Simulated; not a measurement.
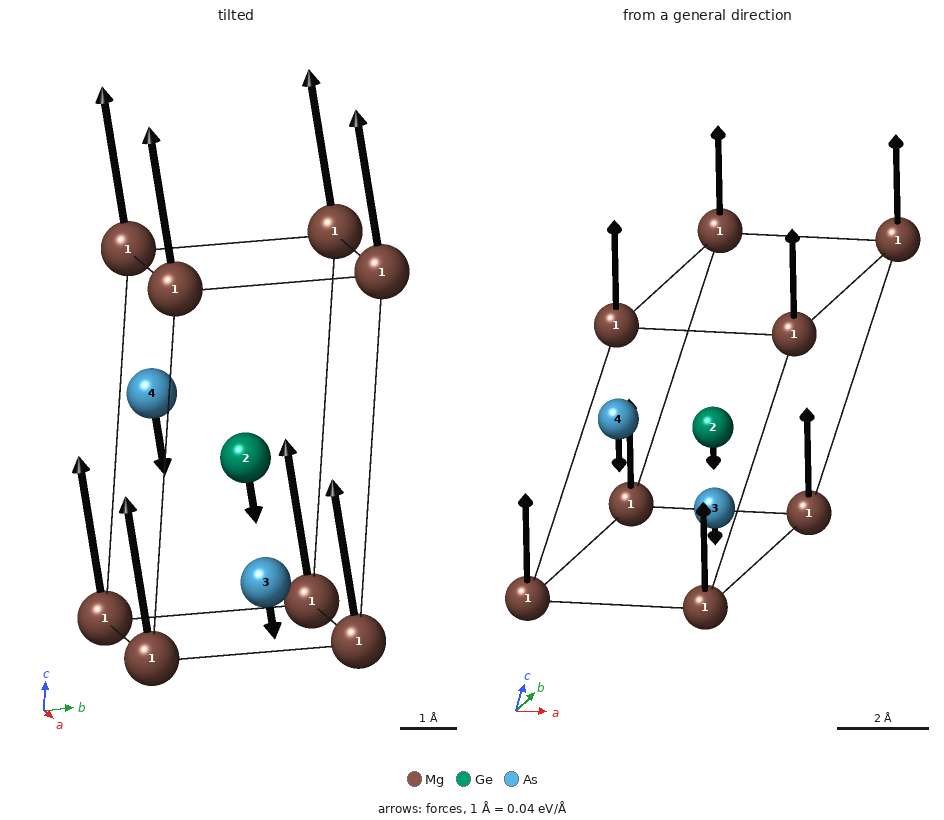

A spheres-only rendering, viewed slightly off an axis and from a general direction. The parallelepiped is the cell (the run's own, in a reduced setting). The arrows are the computed forces on the atoms.

System: MgGeAs2. Results below were computed with DFT, HSE06, plane waves, PAW; the settings were a cutoff energy of 420 eV, k-points about 0.31 Å⁻¹ apart, Fermi-Dirac smearing of 0.02 eV, no spin polarisation.

Question: Are the forces small enough to call this converged?

Answer: No. The atoms still feel forces of up to about 0.1 eV/Å, above a usual threshold of 0.01 to 0.03 eV/Å.

Question: Which atom has the biggest force on it?

Answer: Mg1, about 0.1 eV/Å.

Question: List the mean force on each species.

Answer: Mean magnitudes: about Mg 0.1 eV/Å, Ge 0.032 eV/Å, As 0.035 eV/Å.

The initial geometry was a structure type filled with these elements by a generator (whether the compound takes this form wasn't checked). The cell was then strained or its atoms displaced on purpose. An electronic-structure calculation with the program was run on it.

Cost: the HSE06 single point behind this (4 atoms in its input) needed 2.1 min (wall time) on 4 threads (processor not recorded). Command: `dft run input.yaml --threads 4 --pin off --max-ram 3686MiB --backend cpu --events-out ev --progress --plain --runs-dir out`. The program was a development build.
